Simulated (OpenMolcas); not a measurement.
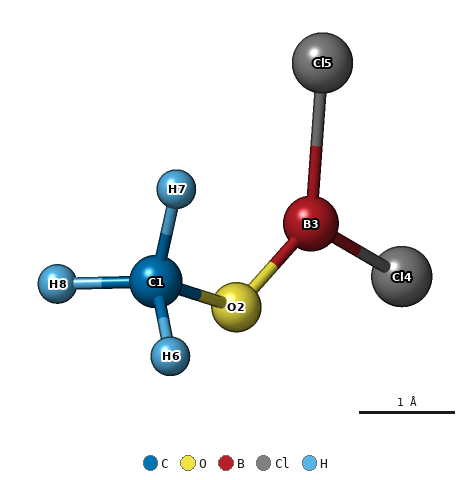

The structure as given in the input (ball-and-stick view, seen at a tilt; atoms are numbered from 1 in the order of the input). Bond lengths as drawn: B–Cl 1.75 to 1.76 Å, B–O 1.33 Å, C–H 1.09 Å and C–O 1.42 Å.

# CH3BCl2O: single-point calculation (part 1 of 2)

CH3BCl2O, SMILES COB(Cl)Cl, computed with HF/ANO-S-VDZP, UHF (OpenMolcas 26.06).

The geometry comes from this level: PBE0-D4/def2-TZVP.

Input file:
```
&GATEWAY
  COORD = mol.xyz
  BASIS = ANO-S-VDZP
  GROUP = NoSym
  RICD

&SEWARD

&SCF
  UHF
  SCRAMBLE = 0.25
  PRORBITALS = 1 1
```

File mol.xyz:
```
8

C     -0.173000    -0.644100     0.940400
O      0.000100    -0.547100    -0.462300
B      0.213000     0.573500    -1.147500
Cl     0.382900     0.455700    -2.887600
Cl     0.331800     2.160700    -0.389600
H      0.452100    -1.462400     1.297300
H      0.104200     0.282000     1.445200
H     -1.218800    -0.875400     1.148200
```

Machine: 1 thread of Intel Xeon @ 2.50GHz (Skylake/Cascade Lake), 96 GiB of memory available, shared host.

Launch command:
```bash
export MOLCAS_MEM=1860
pymolcas step1.input > step1.log
```

Log:
```
--- Start Module: gateway ---

                                              &GATEWAY

                       available to each process: 1.9 GB of memory, 1 thread

++    Symmetry information:
      ---------------------

                    Character Table for C1

                             E
                    a        1  x, y, xy, Rz, z, xz, Ry, yz, Rx, I
--

++    Basis set information:
      ----------------------

      Basis set label: C.ANO-S...3S2P1D.

      Electronic valence basis set:
      ------------------
      Associated Effective Charge   6.000000 au
      Associated Actual Charge      6.000000 au
      Nuclear Model: Point charge

      Shell  nPrim  nBasis  Cartesian Spherical Contaminant
         s      10       3        X
         p       6       2        X
         d       3       1                 X

      Basis set label: O.ANO-S...3S2P1D.

      Electronic valence basis set:
      ------------------
      Associated Effective Charge   8.000000 au
      Associated Actual Charge      8.000000 au
      Nuclear Model: Point charge

      Shell  nPrim  nBasis  Cartesian Spherical Contaminant
         s      10       3        X
         p       6       2        X
         d       3       1                 X

      Basis set label: B.ANO-S...3S2P1D.

      Electronic valence basis set:
      ------------------
      Associated Effective Charge   5.000000 au
      Associated Actual Charge      5.000000 au
      Nuclear Model: Point charge

      Shell  nPrim  nBasis  Cartesian Spherical Contaminant
         s      10       3        X
         p       6       2        X
         d       3       1                 X

      Basis set label: CL.ANO-S...4S3P1D.

      Electronic valence basis set:
      ------------------
      Associated Effective Charge  17.000000 au
      Associated Actual Charge     17.000000 au
      Nuclear Model: Point charge

      Shell  nPrim  nBasis  Cartesian Spherical Contaminant
         s      13       4        X
         p      10       3        X
         d       4       1                 X

      Basis set label: H.ANO-S...2S1P.

      Electronic valence basis set:
      ------------------
      Associated Effective Charge   1.000000 au
      Associated Actual Charge      1.000000 au
      Nuclear Model: Point charge

      Shell  nPrim  nBasis  Cartesian Spherical Contaminant
         s       7       2        X
         p       3       1        X
--

++    Molecular structure info:
      -------------------------

                    ************************************************
                    **** Cartesian Coordinates / bohr, angstrom ****
                    ************************************************

     Center  Label                x              y              z                     x              y              z
        1      C1              -0.326923      -1.217173       1.777098             -0.173000      -0.644100       0.940400
        2      O2               0.000189      -1.033869      -0.873620              0.000100      -0.547100      -0.462300
        3      B3               0.402512       1.083758      -2.168461              0.213000       0.573500      -1.147500
        4      CL4              0.723576       0.861148      -5.456773              0.382900       0.455700      -2.887600
        5      CL5              0.627011       4.083131      -0.736237              0.331800       2.160700      -0.389600
        6      H6               0.854345      -2.763535       2.451542              0.452100      -1.462400       1.297300
        7      H7               0.196909       0.532903       2.731032              0.104200       0.282000       1.445200
        8      H8              -2.303198      -1.654266       2.169784             -1.218800      -0.875400       1.148200

                    ***************************************
                    *    InterNuclear Distances / bohr    *
                    ***************************************

               1 C1            2 O2            3 B3            4 CL4           5 CL5           6 H6
    1 C1       0.000000
    2 O2       2.677109        0.000000
    3 B3       4.625342        2.514522        0.000000
    4 CL4      7.599465        5.011953        3.311440        0.000000
    5 CL5      5.943069        5.157080        3.331352        5.716114        0.000000
    6 H6       2.059492        3.844221        6.029116        8.700395        7.555823        0.000000
    7 H7       2.060862        3.935352        4.934647        8.211290        4.981071        3.372957
    8 H8       2.061775        3.866884        5.799828        8.582135        7.067447        3.358563

               7 H7            8 H8
    7 H7       0.000000
    8 H8       3.368864        0.000000

                    *******************************************
                    *    InterNuclear Distances / angstrom    *
                    *******************************************

               1 C1            2 O2            3 B3            4 CL4           5 CL5           6 H6
    1 C1       0.000000
    2 O2       1.416665        0.000000
    3 B3       2.447626        1.330628        0.000000
    4 CL4      4.021464        2.652211        1.752339        0.000000
    5 CL5      3.144937        2.729009        1.762875        3.024837        0.000000
    6 H6       1.089836        2.034274        3.190471        4.604051        3.998369        0.000000
    7 H7       1.090561        2.082498        2.611303        4.345227        2.635869        1.784892
    8 H8       1.091045        2.046267        3.069137        4.541470        3.739932        1.777275

               7 H7            8 H8
    7 H7       0.000000
    8 H8       1.782726        0.000000

                    **************************************
                    *    Valence Bond Angles / degree    *
                    **************************************
                          Atom centers                 Phi
                      2 O2       1 C1       6 H6       107.79
                      2 O2       1 C1       7 H7       111.66
                      2 O2       1 C1       8 H8       108.68
                      6 H6       1 C1       7 H7       109.89
                      6 H6       1 C1       8 H8       109.16
                      7 H7       1 C1       8 H8       109.60
                      1 C1       2 O2       3 B3       125.95

           ***************************************************************
           *              Valence Dihedral Angles / degree               *
           ***************************************************************
                    Atom centers                       Phi1     Phi2     Theta
           3 B3       2 O2       1 C1       6 H6        125.95   107.79  -133.42
           3 B3       2 O2       1 C1       7 H7        125.95   111.66   -12.63
           3 B3       2 O2       1 C1       8 H8        125.95   108.68   108.39
--

            Nuclear Potential Energy            258.74413112 au

--- Stop Module: gateway /rc=_RC_ALL_IS_WELL_ ---

--- Start Module: seward ---

                                              &SEWARD

                       available to each process: 1.9 GB of memory, 1 thread

               SEWARD will generate:
                  Multipole Moment integrals up to order  2
                  Kinetic Energy integrals
                  Nuclear Attraction integrals (point charge)
                  One-Electron Hamiltonian integrals
                  Velocity integrals
                  Orbital angular momentum around (  0.4151   1.3376  -2.0156 )
                  Velocity quadrupole around (  0.4151   1.3376  -2.0156 )
                  RI decomposed two-electron repulsion integrals stored Cholesky style
                   - acCD auxiliary basis
                   - CD Threshold:   1.00E-04

                   Integrals are discarded if absolute value <: 1.00E-14
                   Integral cutoff threshold is set to       <: 1.00E-16

            Nuclear Potential Energy            258.74413112 au

      Basis set specifications :
      Symmetry species         a
      Basis functions           93

--- Stop Module: seward /rc=_RC_ALL_IS_WELL_ ---
--- Module seward spent 2 seconds ---

--- Start Module: scf ---

                                                &SCF

                       available to each process: 1.9 GB of memory, 1 thread

++    Input section:
      --------------

      Header of the integral files:

      Cartesian coordinates in angstrom:
      -----------------------------------------------------
      No.  Label        X            Y            Z
      -----------------------------------------------------
       1   C1        -0.17300000  -0.64410000   0.94040000
       2   O2         0.00010000  -0.54710000  -0.46230000
       3   B3         0.21300000   0.57350000  -1.14750000
       4   CL4        0.38290000   0.45570000  -2.88760000
       5   CL5        0.33180000   2.16070000  -0.38960000
       6   H6         0.45210000  -1.46240000   1.29730000
       7   H7         0.10420000   0.28200000   1.44520000
       8   H8        -1.21880000  -0.87540000   1.14820000
      -----------------------------------------------------
      Nuclear repulsion energy =  258.74413112
--

++    Orbital specifications:
      -----------------------

      Symmetry species               1
                                     a
      Frozen orbitals                0
      Occupied orbitals alpha       28
      Occupied orbitals beta        28
      Secondary orbitals alpha      65
      Secondary orbitals beta       65
      Deleted orbitals               0
      Total number of orbitals      93
      Number of basis functions     93
--

      Molecular charge                           0.000

++    Optimization specifications:
      ----------------------------

      SCF Algorithm: LK-RI/DF USCF
      LK screening threshold:                     4.50E-02
      Local-Exchange (LK) algorithm.
       - the density matrix is decomposed
      The actual AO density is used
      Number of density matrices in core                 5
      Maximum number of NDDO SCF iterations            400
      Maximum number of HF SCF iterations              400
      Threshold for SCF energy change             1.00E-09
      Threshold for density matrix                1.00E-04
      Threshold for Fock matrix                   1.50E-04
      Threshold for linear dependence             1.00E-09
      Threshold at which DIIS is turned on        1.50E-01
      Maximum depth in the DIIS procedure                5
      Maximum depth in the BFGS Hessian update          30
      Threshold at which QNR/C2DIIS is turned on  7.50E-02
      Threshold for Norm(delta) (QNR/C2DIIS)      1.00E-03
      All orbitals punched on: UHFORB
--

      Input vectors read from INPORB
      Orbital file label: *Guess orbitals
      Start orbitals are scrambled in order to introduce symmetry breaking

++ Convergence information
                               UHF SCF        iterations: Energy and convergence statistics

Iter     Tot. SCF        One-elec.       Two-elec.     Energy      Max Dij or  Max Fij      DNorm      TNorm      AccCon     Time
         Energy          Energy          Energy        Change      Delta Norm                                                in Sec.

 The total and one-electron energies are shifted by a value of      1000. a.u.

   1   -57.604885323  -969.038382561   652.689366121   0.00E+00    3.87E-01*   1.41E-01*    1.05E+01   1.94E+02   None         0.
   2   -39.455335955  -918.465257623   620.265790550   1.81E+01*   2.98E-01*   5.21E-01*    6.70E+01   1.90E+02   EDIIS        0.
   3   -58.203147806  -975.904634800   658.957355877  -1.87E+01*   1.55E-01*   9.53E-02*    1.04E+01   1.95E+02   EDIIS        0.
   4   -58.296598227  -975.210340088   658.169610743  -9.35E-02*   7.14E-02*   3.49E-02*    1.03E+01   1.95E+02   EDIIS        0.
   5   -58.323647586  -974.693485293   657.625706590  -2.70E-02*   1.44E-02*   1.35E-02*    1.04E+01   1.95E+02   c2DIIS       0.
   6   -58.338421017  -975.150800714   658.068248579  -1.48E-02*   3.19E-02*   2.72E-03*    1.03E+01   1.95E+02   QNRc2DIIS    0.
   7   -58.338629890  -975.029270277   657.946509270  -2.09E-04*   1.55E-02*   1.64E-03*    1.03E+01   1.95E+02   QNRc2DIIS    0.
   8   -58.338702762  -975.065865595   657.983031716  -7.29E-05*   6.14E-03*   5.41E-04*    1.03E+01   1.95E+02   QNRc2DIIS    0.
   9   -58.338708684  -975.078937626   657.996097825  -5.92E-06*   1.95E-03*   1.42E-04     1.03E+01   1.95E+02   QNRc2DIIS    0.
  10   -58.338709659  -975.078013874   657.995173098  -9.76E-07*   1.28E-03*   6.83E-05     1.03E+01   1.95E+02   QNRc2DIIS    0.
  11   -58.338709916  -975.076207460   657.993366427  -2.57E-07*   4.35E-04    2.60E-05     1.03E+01   1.95E+02   QNRc2DIIS    0.
  12   -58.338709943  -975.076705498   657.993864437  -2.74E-08*   1.49E-04    1.11E-05     1.03E+01   1.95E+02   QNRc2DIIS    0.
  13   -58.338709949  -975.076636765   657.993795698  -5.45E-09*   5.79E-05    4.12E-06     1.03E+01   1.95E+02   QNRc2DIIS    0.
  14   -58.338709950  -975.076573845   657.993732778  -7.37E-10    3.76E-05    1.86E-06     1.03E+01   1.95E+02   QNRc2DIIS    0.

       Convergence after  14 Iterations
--

 *****************************************************************************************************************************
 *                                             SCF/KS-DFT Program, Final results                                             *
 *                                                       Final Results                                                       *
 *****************************************************************************************************************************

::    Total SCF energy                              -1058.3387099496
      One-electron energy                           -1975.0765738453
      Two-electron energy                             657.9937327782
      Nuclear repulsion energy                        258.7441311175
      Kinetic energy (interpolated)                  1058.8767599756
      Virial theorem                                    0.9994918672
      Total spin, S(S+1)                                0.0000000002
      Total spin, S                                     0.0000000002
      Max non-diagonal density matrix element           0.0000088378
      Max non-diagonal Fock matrix element              0.0000015295

      All orbitals with orbital energies smaller than  E(LUMO)+0.5 are printed

++    Molecular orbitals:
      -------------------

      Title: UHF orbitals (alpha)
```

The OpenMolcas run behind this (8 atoms in its input) took 9.3 s of wall time on one thread of Intel Xeon Platinum 8259CL (Skylake/Cascade Lake). The machine was shared with other jobs, which can slow a run.
